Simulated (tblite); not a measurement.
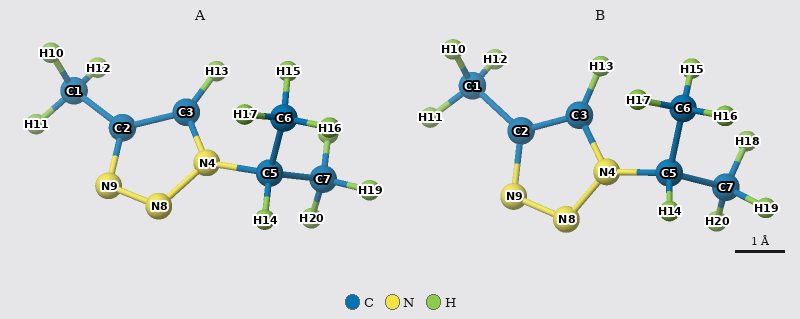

Two geometries of C6H11N3, drawn at one scale. One is the start of a relaxation, the other its converged end. The picture is a ball-and-stick view, seen at a tilt.

Level of theory: tblite, GFN2-xTB geometry optimisation, gas phase. 

Which one is relaxed?

Structure A is the relaxed one. The atom that moves furthest after the best rigid fit is H13 (0.67 Å). Largest moves by element: H 0.67 Å, N 0.61 Å, C 0.35 Å. Near-neighbour distances that change, for instance: N8–N9 1.338 → 1.280 Å, C5–C7 1.484 → 1.528 Å, C1–H10 1.128 → 1.090 Å, C5–H14 1.131 → 1.096 Å. Among the angles between lasting bonds that change: C5–N4–N8 131.4° → 121.2°, C3–N4–C5 122.2° → 129.1°, C5–C6–H17 104.2° → 110.4°. Groups turn about N4–C5 by about 35°, C5–C7 by about 25°, C1–C2 by about 20°. After 103 geometry steps the energy has fallen by 15.8 kcal/mol.
